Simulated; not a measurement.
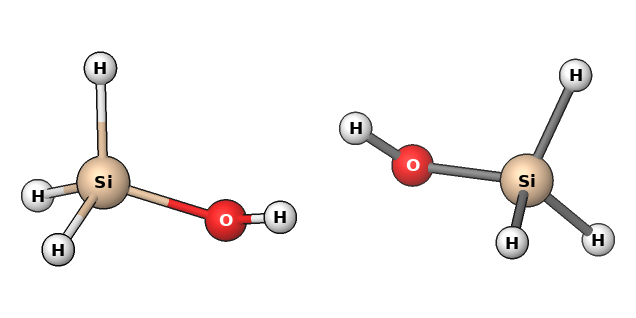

Both panels show the same species.

The geometry was computed by an optimisation with PBE0-D4/def2-TZVP.

What is the molecular formula?

Answer. H₄OSi, 6 atoms: 4 hydrogen, 1 oxygen and 1 silicon.

How many bonds of each kind are drawn?

Answer. 3 Si–H, 1 O–Si, 1 O–H. Sticks follow a distance rule.

How many atoms are distinct by symmetry?

Answer. 5: 1 Si, 1 H, 2 H, 1 O, 1 H.

Give the symmetry (Schoenflies symbol).

Answer. Cs.

The parts below concern this one geometry. Atoms keep their numbers from picture to picture.

**Geometry**

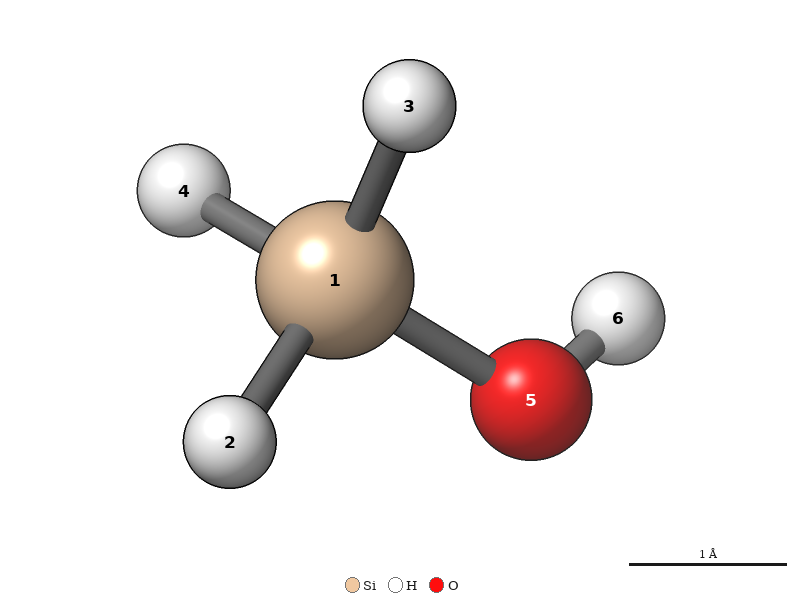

Estimate the angles H2–Si1–H3, H2–Si1–O5, H3–Si1–H4, H3–Si1–O5, Si1–O5–H6.

| angle | degrees |
| --- | --- |
| H2–Si1–H3 | 109.9 |
| H2–Si1–O5 | 105.9 |
| H3–Si1–H4 | 107.9 |
| H3–Si1–O5 | 111.7 |
| Si1–O5–H6 | 117.9 |

**Dipole moment**

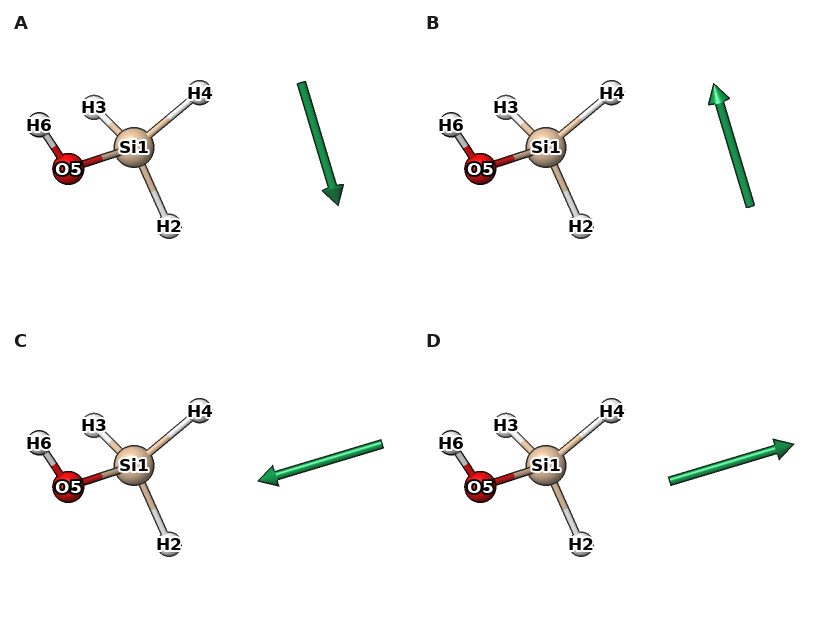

The same molecule four times, each with an arrow. Properties computed with RKS PBE0-D4/def2-TZVP.

Which arrow points along the dipole moment, from the negative to the positive end?

Answer. B. The dipole moment is 1.36 D; it points from the side of H2 to the side of H6 (the outermost atoms at the two ends).

**Electronic properties**

Properties computed with RKS PBE0-D4/def2-TZVPP.

Computed properties:

- HOMO energy (Kohn–Sham orbital): −8.73 eV
- LUMO energy (Kohn–Sham orbital): 0.04 eV
- HOMO–LUMO gap: 8.77 eV

**Vibrations**

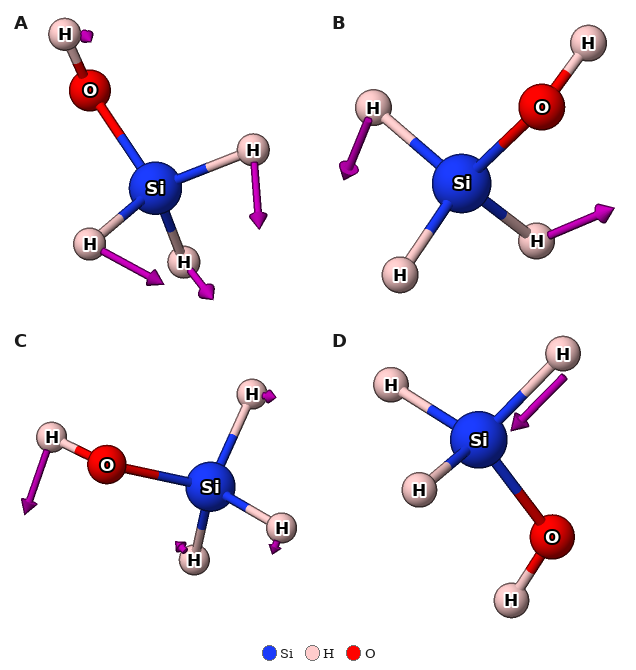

4 normal modes of one molecule or complex, as arrows. Harmonic vibrations computed with RKS PBE0-D4/def2-TZVP at a stationary point of the same level.

Match the panels to the wavenumbers 195 cm⁻¹, 719 cm⁻¹, 993 cm⁻¹, 2259 cm⁻¹.

Answer. A: 993 cm⁻¹, angle bending
B: 719 cm⁻¹, H–Si–O bending
C: 195 cm⁻¹, a torsion or out-of-plane motion in which bond lengths and bond angles hardly change
D: 2259 cm⁻¹, Si–H stretching

Wall time of the runs with 6 atoms in the input: PBE0-D4/def2-TZVPP, 0.96 s; PBE0-D4/def2-TZVP relaxation, 4.2 s; PBE0-D4/def2-TZVP vibrational analysis, 19 s. They ran on 2 threads (processor not recorded). The times give a sense of scale, and aren't a controlled comparison. The program was a development build.
